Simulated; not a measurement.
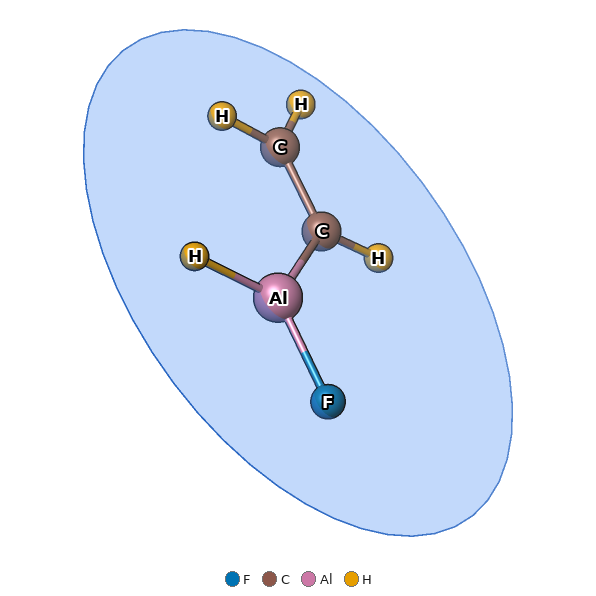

All proper rotation axes (lines) and mirror planes (discs) of the structure are drawn in. Depth is shown by fading: the farther an atom, the more it takes the colour of the background. The computed structure is the end point of a PBE-D4/def2-SVP optimisation. No frequency run is at hand to confirm it as a minimum.

Q: Name the symmetry elements and the point group.

A: It has 1 mirror plane. Point group Cs. The group has 2 operations. The geometry is achiral, and symmetry allows a dipole moment.

Timing: the run behind this (8 atoms in its input) took 25 s of wall time on 2 threads of Arm Neoverse V2. The host was shared with other jobs. The program was a development build.
